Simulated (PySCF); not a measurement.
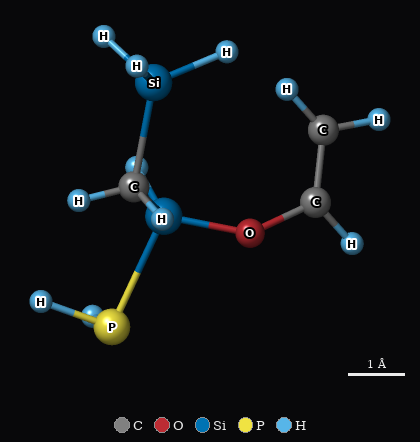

Figure 1. The structure (ball-and-stick view, seen at a tilt).

# NMR shielding calculation of C3H11OPSi2

System: C3H11OPSi2.
Method: GIAO PBE0/pcSseg-1 NMR shielding, non-relativistic, gas phase (PySCF 2.14.0).

The geometry comes from this level: GFN2-xTB, MD frame at 250 fs, 300 K. It belongs to a series of runs on one base structure; here: MD frame at 250 fs, 300 K. Figures and captions count atoms from 1; the log counts them from 0 in places.

**Input file**
```
{"job": {"kind": "nmr", "xc": "PBE0", "basis": "pcSseg-1", "pop": false}, "charge": 0, "multiplicity": 1}
C     -1.865600     1.649700     0.688700
C     -2.398300     0.562600     0.178800
O     -1.611700    -0.483200    -0.240700
Si    -0.241700    -1.175100     0.168100
P     -0.672200    -3.379100     0.042000
C      1.018600    -0.736500    -1.205000
Si     1.861400     1.042500    -1.062900
H     -2.689700     2.313700     0.980000
H     -0.832900     1.922800     0.651100
H     -3.461200     0.275800     0.277600
H      0.297600    -0.959200     1.439700
H      0.689500    -3.706300     0.069200
H     -0.709500    -3.687500     1.373700
H      1.729800    -1.483300    -1.293400
H      0.554100    -0.739100    -2.215100
H      2.741800     1.005600     0.127000
H      1.007400     2.202100    -0.804900
H      2.696400     1.370700    -2.225700
```

The first line tells a small driver script what to run in PySCF; the rest is the geometry in Å.

Launched with:
```bash
OMP_NUM_THREADS=1 python <driver script> task.json out
```

**What the program printed**
```
coarse grid: 16040 points
cycle   1  E = -1115.6733497401  dE =  5.906e-01  |g| = 6.963e-01  |ddm| = 3.765e+00
cycle   2  E = -1115.5851777939  dE =  8.817e-02  |g| = 9.773e-01  |ddm| = 1.372e+00
cycle   3  E = -1115.7659544529  dE = -1.808e-01  |g| = 1.249e-01  |ddm| = 9.265e-01
cycle   4  E = -1115.7686340518  dE = -2.680e-03  |g| = 5.106e-02  |ddm| = 1.344e-01
cycle   5  E = -1115.7692262682  dE = -5.922e-04  |g| = 1.599e-02  |ddm| = 4.905e-02
cycle   6  E = -1115.7692882489  dE = -6.198e-05  |g| = 3.648e-03  |ddm| = 1.657e-02
cycle   7  E = -1115.7692913161  dE = -3.067e-06  |g| = 9.171e-04  |ddm| = 4.035e-03
final grid: 139704 points
cycle   8  E = -1115.8203898916  dE = -2.149e-05  |g| = 1.026e-02  |ddm| = 2.618e-02
cycle   9  E = -1115.8203656993  dE =  2.419e-05  |g| = 1.520e-02  |ddm| = 1.801e-02
cycle  10  E = -1115.8204107440  dE = -4.504e-05  |g| = 1.560e-03  |ddm| = 1.131e-02
cycle  11  E = -1115.8204112929  dE = -5.489e-07  |g| = 3.100e-04  |ddm| = 1.656e-03
cycle  12  E = -1115.8204113130  dE = -2.016e-08  |g| = 1.188e-04  |ddm| = 3.204e-04
cycle  13  E = -1115.8204113166  dE = -3.577e-09  |g| = 2.436e-05  |ddm| = 1.147e-04
cycle  14  E = -1115.8204113167  dE = -1.342e-10  |g| = 7.898e-06  |ddm| = 2.745e-05
```

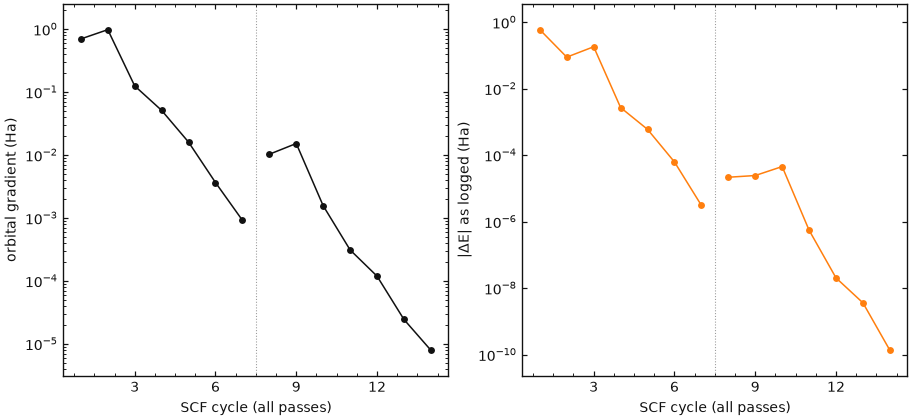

Figure 2. Convergence of the self-consistent field: orbital gradient and size of the energy change against the SCF cycle. The dotted line marks the change from a coarse to the final integration grid. The first 7 cycles use a coarse grid, the final grid takes over at cycle 8, and the field converges after 14 cycles in all.

```
converged SCF energy = -1115.8204113167

GIAO shielding tensors (ppm)
atom      isotropic    diamagn.    paramagn.     s11        s22        s33       span
  0 C       82.578     255.787    -173.209    -27.128    116.015    158.847    185.976
  1 C       28.675     251.695    -223.020    -86.330     72.985     99.369    185.699
  2 O      210.770     399.144    -188.374    132.405    212.403    287.500    155.095
  3 Si     355.482     881.983    -526.501    297.777    343.462    425.207    127.430
  4 P      593.014     967.600    -374.586    509.590    621.315    648.137    138.547
  5 C      188.859     259.503     -70.644    169.028    189.051    208.497     39.469
  6 Si     424.518     879.911    -455.393    382.836    409.507    481.211     98.375
  7 H       26.998      26.912       0.086     24.823     25.155     31.016      6.193
  8 H       26.260      33.918      -7.658     23.660     25.580     29.540      5.880
  9 H       24.596      28.245      -3.649     20.996     25.586     27.206      6.210
 10 H       26.149      33.060      -6.911     22.785     26.157     29.505      6.719
 11 H       30.855      30.678       0.177     25.387     29.243     37.935     12.548
 12 H       30.630      31.132      -0.501     25.914     27.193     38.785     12.871
 13 H       33.560      34.162      -0.602     27.360     32.073     41.247     13.887
 14 H       30.853      32.423      -1.570     26.270     29.303     36.987     10.717
 15 H       27.522      29.714      -2.192     24.294     25.556     32.716      8.422
 16 H       27.580      30.375      -2.794     23.526     27.312     31.903      8.377
 17 H       27.513      28.692      -1.179     23.650     25.061     33.827     10.177
```

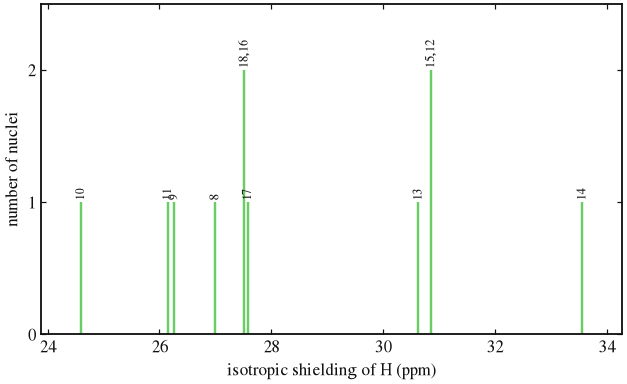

Figure 3. Isotropic shieldings of the hydrogen nuclei in this fixed geometry, labelled by atom number; shielding grows to the right, so chemical shift grows to the left. The least shielded is H10 (24.6 ppm), the most shielded H14 (33.6 ppm).

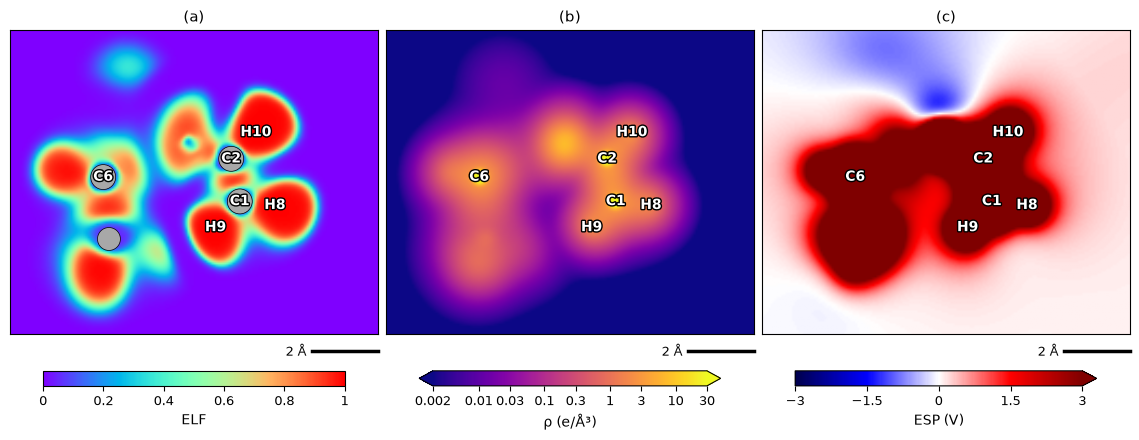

Figure 4. (a) ELF; (b) electron density; (c) electrostatic potential on the plane of atoms C2, C1 and H9. Grey discs, where drawn, cover atomic cores. The section cuts through C and H sites.

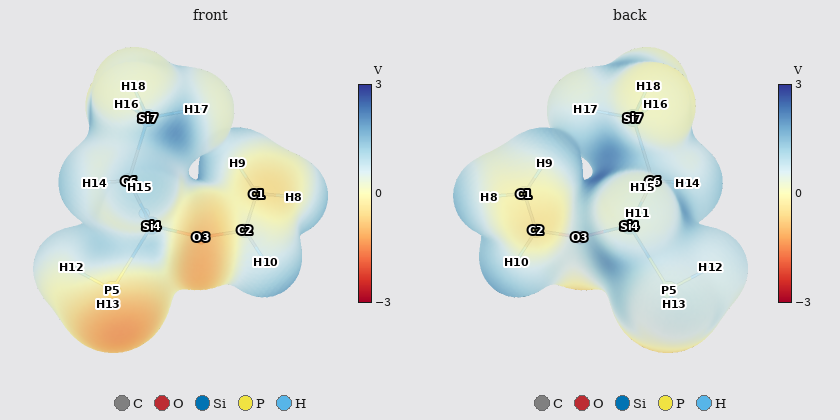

Figure 5. The electrostatic potential painted on the density surface at 0.004 e/bohr³, seen at a tilt and from behind; the colour scale runs from red (negative) to blue (positive).

**Summary**

| quantity | value |
| --- | --- |
| outcome | converged |
| total energy | −1115.820411 hartree |
| HOMO | −7.07 eV |
| LUMO | −0.07 eV |
| dipole moment | 1.30 D |
| isotropic shielding, C | 28.7 to 188.9 ppm |
| isotropic shielding, O | 210.8 ppm |
| isotropic shielding, Si | 355.5 to 424.5 ppm |
| isotropic shielding, P | 593.0 ppm |
| isotropic shielding, H | 24.6 to 33.6 ppm |
| hardware | 1 CPU thread, shared host |
| wall time | 1.9 min |
| peak memory | 0.79 GiB |

Hardware used: one thread of Intel Xeon at 2.5 GHz. The machine was shared with other jobs.
